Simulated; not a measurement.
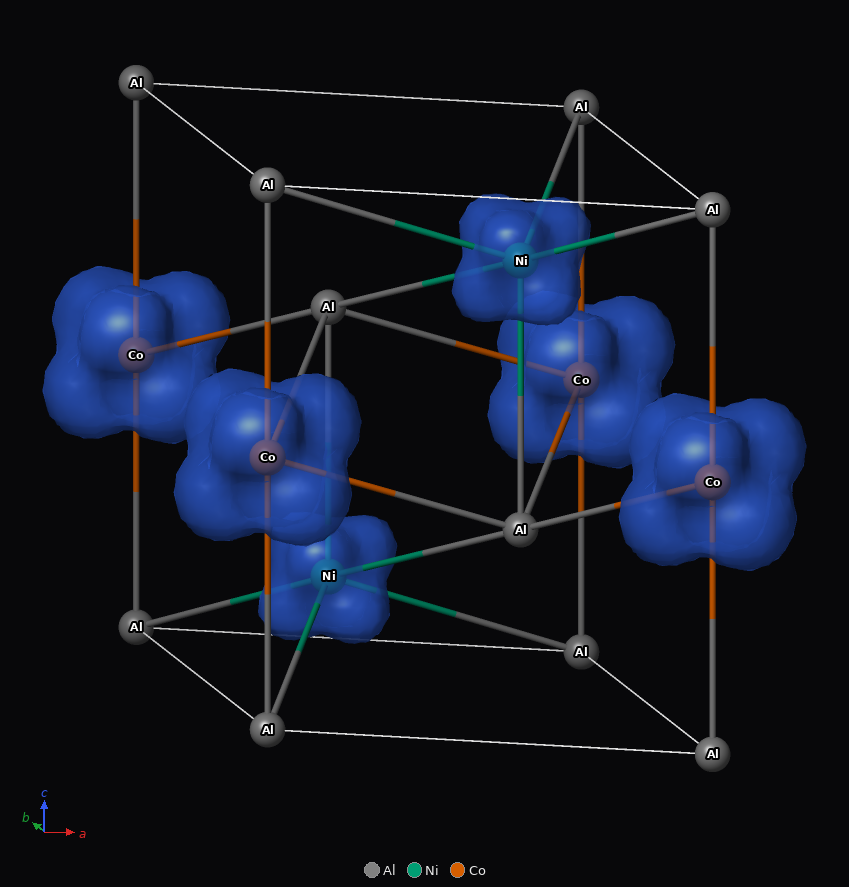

Figure 1: Al3CoNi2. Isosurface of the magnetisation density (up minus down) at +0.1 e/Å³ (blue), seen slightly off an axis. Sticks mark near contacts.

Space group P-3m1; a structure generated by program, which may or may not match a known phase; computed pressure about −3 GPa in this cell; spin-polarised.

Method: DFT r2SCAN, scalar-relativistic, plane waves, PAW.

The density is the valence pseudo-density of a PAW calculation; it isn't the true density close to the nuclei.

Which atoms carry the moments, and with what signs?

The largest spin moments sit on Ni: +0.3 μB (×2); Co: +1.2 μB in one cell of 6 atoms: parallel main moments (a ferromagnetic arrangement) in this solution. The cell of the calculation (6 atoms) carries 1.7 μB of net spin moment.

Time and hardware: the r2SCAN single point behind this (6 atoms in its input) took 51 s (wall time) on 4 threads of AMD EPYC 9R45 (Zen 5), with a peak memory of 1.2 GiB. The host was shared, so the time is rough. The program was a development build.
